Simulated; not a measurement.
# Fe on the C site in C: how the atoms around it move

Fe on the C site in C, a crystal with space group Fd3̄m: charge state +1, in a supercell of 128 atoms whose total spin moment was set to 1 μB. The atoms were relaxed with PBEsol.

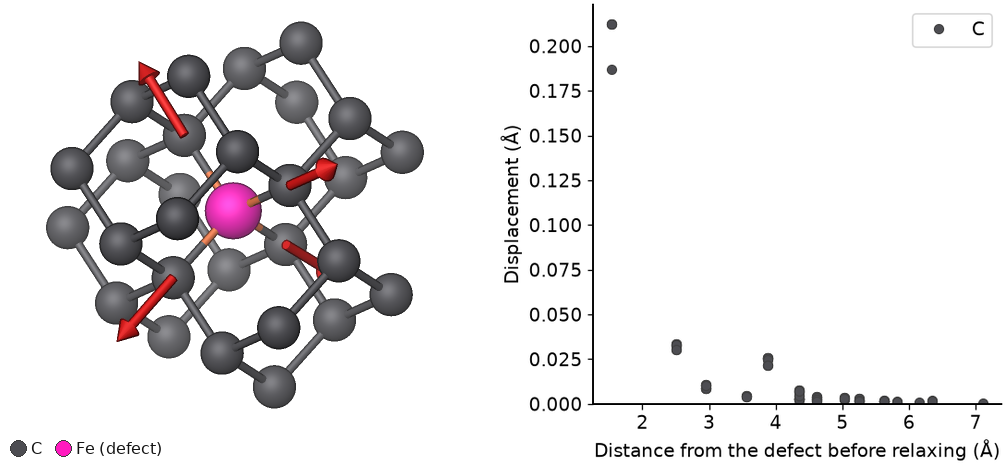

Left: the surroundings of the defect before relaxing, with arrows 7 times as long as the displacements. Right: how far each other atom moves.

The nearest neighbours of the Fe atom are four C. Their distance from it grows from 1.54 to 1.75 Å on average. The largest displacement of another atom is 0.21 Å; beyond 5.0 Å, half the shortest distance between a defect and its periodic image, no atom moves by more than 0.01 Å.

Run time: 11 min on 4 threads of Intel Xeon Platinum 8259CL at 2.50GHz (Skylake/Cascade Lake), shared host (relaxation of atoms, PBEsol, spin-polarised, FeC127, 128 atoms, charge +1, k-mesh 1×1×1, cutoff 420 eV).
